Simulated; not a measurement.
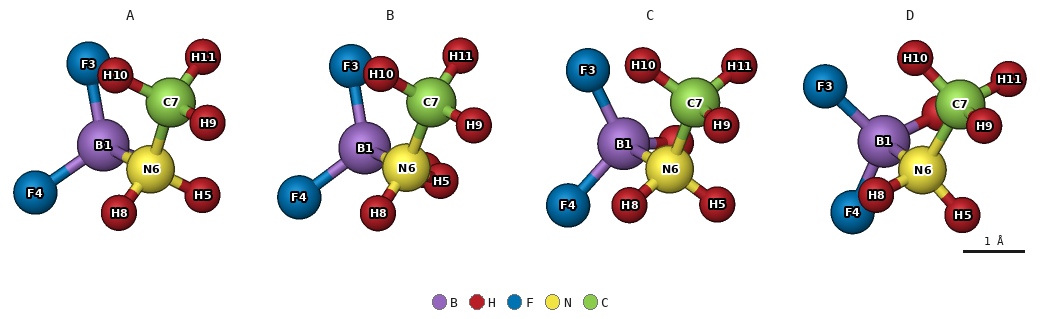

4 geometries from one relaxation of CH6BF2N (started from a transition state, displaced along its imaginary mode), in shuffled order. A ball-and-stick model, seen from a free direction.

These are results of an electronic-structure code, RKS PBE0-D4/def2-TZVP, not measurements. Set-up: force threshold 0.005 eV/Å; at most 200 steps.

### Order the frames from highest to lowest energy.

B, A, C, D. They are steps 0, 3, 6, 17, at +116.2 kJ/mol, +17.3 kJ/mol, +5.77 kJ/mol relative to the last. Over 15 accepted moves (17 points after the start) the energy falls by 116.2 kJ/mol. Largest force component: 2.9 eV/Å at the start, 0.0036 eV/Å at the end. The line search rejected the trial steps at points 11, 14 of the run, counted from 0. The atom that moves furthest after the best rigid fit is an F atom (0.95 Å). By element the largest moves are F 0.95 Å, H 0.94 Å, C 0.21 Å, B 0.11 Å, N 0.08 Å. Among the contacts that change: B–H 1.522 → 2.189 Å, B–H 1.232 → 1.216 Å, B–F 1.368 → 1.382 Å, H–N 1.005 → 1.016 Å. Among the angles between lasting bonds that change: B–N–H 64.7° → 107.4°, H–N–H 119.4° → 106.9°, H–B–N 94.4° → 106.1°. Among other motions, groups turn about B–N by about 60°. The run took 48 s on 4 threads of Arm Neoverse V1, with other jobs on the host.
